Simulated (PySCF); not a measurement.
# Excited-state calculation of C9H8O

The run: excited-state calculation of C9H8O (1-indanone), SMILES O=C1CCc2ccccc21. Method and program: TDDFT CAM-B3LYP/def2-SVPD, vertical, gas phase, core orbitals frozen in the response (PySCF 2.14.0).

The geometry comes from this level: PBE0-D3(BJ)/def2-SVP.

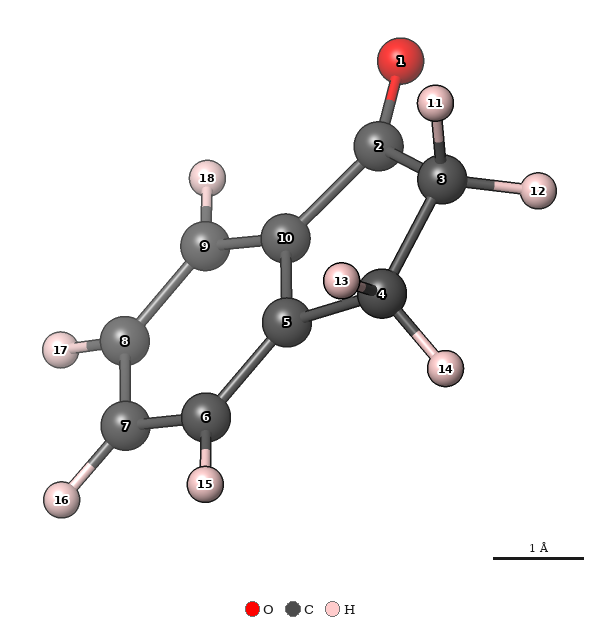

Figure 1. The structure (ball-and-stick view, seen at a tilt; atoms are numbered from 1 in the order of the input). Bond lengths as drawn: C–C 1.39 to 1.53 Å, C–H 1.09 to 1.10 Å and C–O 1.21 Å.

The input
```
{"job": {"kind": "uv", "xc": "CAM-B3LYP", "basis": "def2-SVPD", "dynamic": true, "nstates": 6, "ntriplets": 0}, "charge": 0, "multiplicity": 1}
O     -1.464809     2.778170    -1.490296
C     -1.350984     1.670166    -1.026716
C     -2.481721     0.666241    -0.805619
C     -1.840606    -0.594183    -0.208820
C     -0.372612    -0.264779    -0.099559
C      0.670174    -1.054505     0.383830
C      1.962080    -0.529858     0.388002
C      2.225236     0.765144    -0.081365
C      1.188365     1.554622    -0.564747
C     -0.101399     1.022973    -0.565384
H     -2.985895     0.486773    -1.767856
H     -3.234018     1.126062    -0.146011
H     -1.993275    -1.480985    -0.844803
H     -2.256573    -0.848186     0.779325
H      0.484178    -2.066139     0.753746
H      2.787634    -1.139259     0.764878
H      3.248214     1.148347    -0.064695
H      1.354301     2.567780    -0.938839
```

The first line tells a small driver script what to run in PySCF; the rest is the geometry in Å.

Machine: 1 CPU thread, shared host.

Launch command:
```bash
OMP_NUM_THREADS=1 python <driver script> task.json out
```

Log
```
coarse grid: 15824 points
cycle   1  E = -422.2634518868  dE =  2.087e+00  |g| = 7.982e-01  |ddm| = 2.226e+01
cycle   2  E = -422.0346554604  dE =  2.288e-01  |g| = 1.401e+00  |ddm| = 5.263e+00
cycle   3  E = -422.4031157274  dE = -3.685e-01  |g| = 9.172e-02  |ddm| = 3.454e+00
cycle   4  E = -422.4047777535  dE = -1.662e-03  |g| = 5.494e-02  |ddm| = 6.269e-01
cycle   5  E = -422.4055378717  dE = -7.601e-04  |g| = 1.205e-02  |ddm| = 2.845e-01
cycle   6  E = -422.4055731714  dE = -3.530e-05  |g| = 4.961e-03  |ddm| = 6.230e-02
cycle   7  E = -422.4055808744  dE = -7.703e-06  |g| = 1.248e-03  |ddm| = 2.190e-02
final grid: 155056 points
cycle   8  E = -422.4976915004  dE = -4.058e-05  |g| = 4.302e-03  |ddm| = 2.656e-01
cycle   9  E = -422.4976888137  dE =  2.687e-06  |g| = 5.958e-03  |ddm| = 3.150e-02
cycle  10  E = -422.4976959360  dE = -7.122e-06  |g| = 8.591e-04  |ddm| = 1.577e-02
cycle  11  E = -422.4976960807  dE = -1.447e-07  |g| = 2.080e-04  |ddm| = 3.235e-03
cycle  12  E = -422.4976960906  dE = -9.858e-09  |g| = 9.639e-05  |ddm| = 1.124e-03
cycle  13  E = -422.4976960932  dE = -2.588e-09  |g| = 1.733e-05  |ddm| = 4.469e-04
cycle  14  E = -422.4976960933  dE = -1.461e-10  |g| = 8.172e-06  |ddm| = 1.062e-04
```

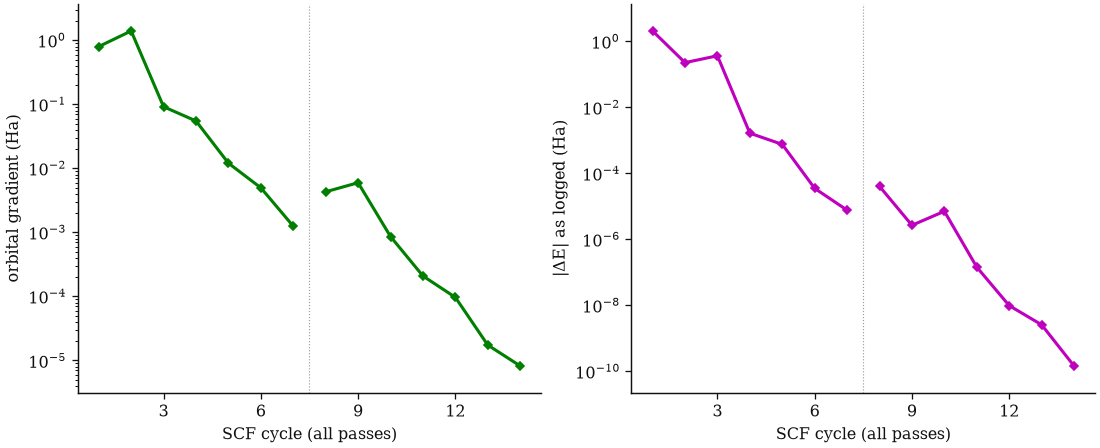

Figure 2. Convergence of the self-consistent field: orbital gradient and size of the energy change against the SCF cycle. The dotted line marks the change from a coarse to the final integration grid. The first 7 cycles use a coarse grid, the final grid takes over at cycle 8, and the field converges after 14 cycles in all.

```
converged SCF energy = -422.4976960933

Static polarisability (au): isotropic 103.338, principal 62.726 113.791 133.498

Singlet excitations
state   eV       nm        f      main configurations
  1   3.9642    312.8   0.00008   H-1->L 0.87, H-1->L+5 0.09
  2   4.9512    250.4   0.04587   H->L 0.75, H-2->L+1 0.16
  3   5.5040    225.3   0.16541   H-2->L 0.80, H->L+1 0.12
  4   6.2999    196.8   0.00030   H-1->L+1 0.96
  5   6.5217    190.1   0.38021   H->L+1 0.69, H-2->L 0.13, H-2->L+1 0.08
  6   6.5847    188.3   0.46487   H-2->L+1 0.66, H->L+1 0.13, H->L 0.12
```

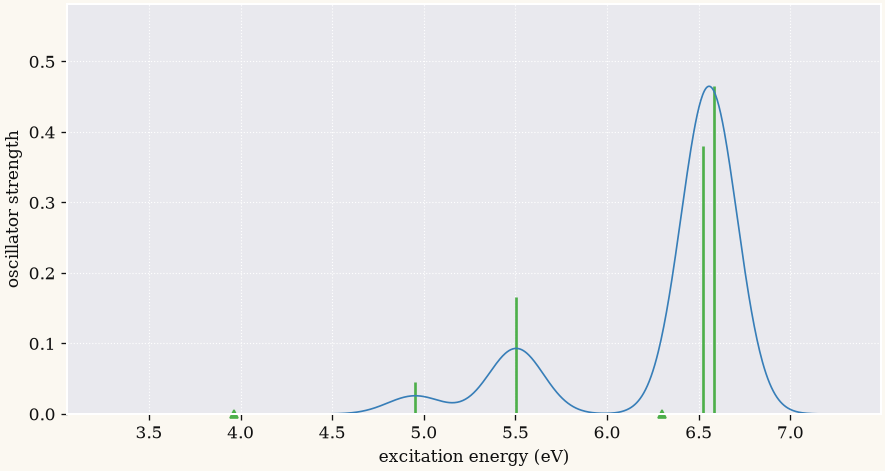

Figure 3. Computed excitations as sticks (degenerate states added up, dark ones marked on the axis), with a Gaussian envelope of 0.35 eV full width at half maximum, scaled to the tallest. Of the 6 states the lowest lies at 3.96 eV (f = 0.000); the strongest line is at 6.58 eV, or 188 nm (f = 0.465).

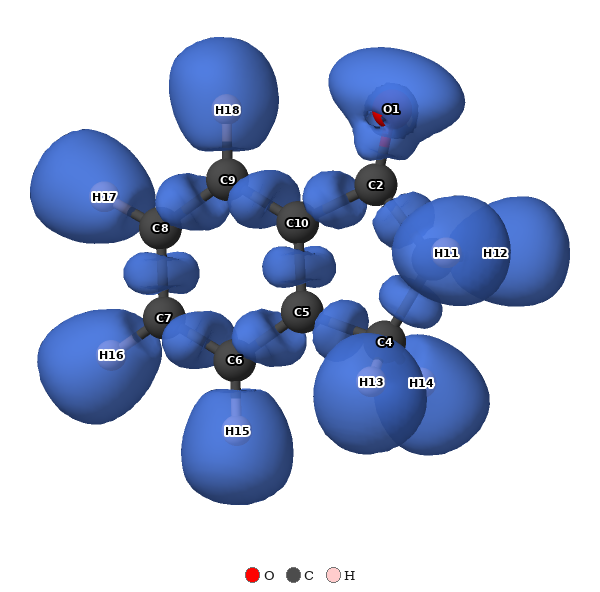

Figure 4. Isosurface of the electron localisation function at 0.75 (blue), seen at an oblique angle. Only the valence region is drawn (cores and ρ < 0.01 e/Å³ removed). Profiles from the grid: C–O (1.21 Å): the ELF peaks at about 0.90 between the atoms (a multiple bond by its length, whose ELF region spreads away from the axis). C–C (1.39 Å): the ELF peaks at about 0.95 between the atoms, as expected for localised, shared-pair bonding.

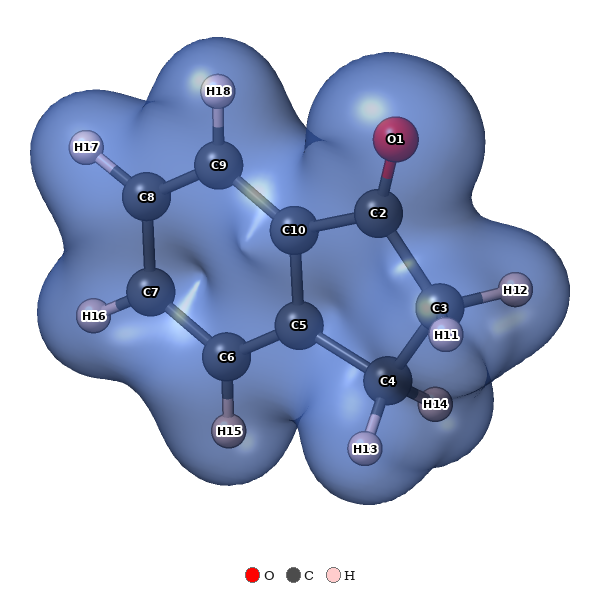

Figure 5. Isosurface of the electron density at 0.1 e/Å³ (blue), seen at a tilt. At this value the surface is in one piece. On the grid the lowest density along these lines, outside the cores, is 2.8 e/Å³ (C–O, 1.21 Å), 2.1 e/Å³ (C–C, 1.39 Å), 1.9 e/Å³ (C–H, 1.09 Å) and 1.8 e/Å³ (C–C, 1.48 Å).

Key numbers

| quantity | value |
| --- | --- |
| outcome | converged |
| total energy | −422.497696 hartree |
| HOMO | −8.65 eV |
| LUMO | −0.60 eV |
| dipole moment | 3.77 D |
| mean polarisability | 103.34 a.u. |
| lowest excitation | 3.96 eV |
| wall time | 87 s |
| peak memory | 1.4 GiB |

Hardware: one thread of Intel Xeon Platinum 8488C. The machine was shared with other jobs.
